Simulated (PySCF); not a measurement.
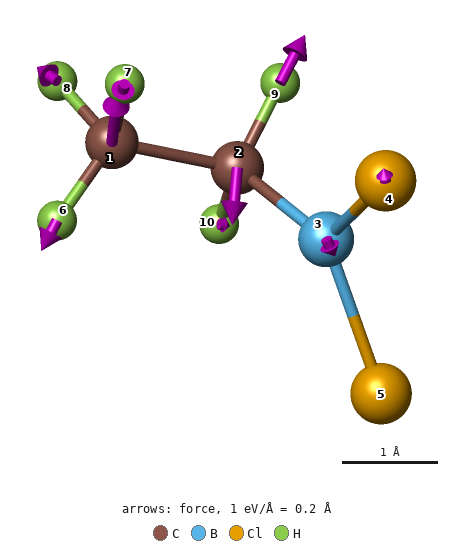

Starting geometry of C2H5BCl2 with the computed forces as purple arrows. A ball-and-stick model, seen from a free direction.

The start comes from GFN2-xTB. Its atoms were then displaced at random by about 0.03 Å.

Computed with PBE0-D3(BJ)/def2-SVP geometry optimisation, gas phase in PySCF. 

Question: Is this structure relaxed? If not, where do the atoms go?

Answer: It isn't relaxed: the largest force vector, on C1, is 4.33 eV/Å. The final displacements have little in common with the starting forces (cosine between the two patterns 0.02). The energy falls by 46.1 kJ/mol in 23 geometry steps. The atom that moves furthest after the best rigid fit is Cl5 (1.01 Å). By element the largest moves are Cl 1.01 Å, H 0.42 Å, C 0.22 Å, B 0.11 Å. Some distances before and after: C2–H9 1.030 → 1.109 Å, C1–H7 1.164 → 1.100 Å, C1–C2 1.468 → 1.522 Å, C1–H6 1.054 → 1.101 Å. Among the angles between lasting bonds that change: H9–C2–H10 110.6° → 103.4°, C2–C1–H6 118.1° → 111.3°, C1–C2–H10 105.6° → 111.6°. Among other motions, groups turn about C2–B3 by about 55°. The run took 74 s on 1 thread of Intel(R) Xeon(R) Platinum 8488C, on a shared host.
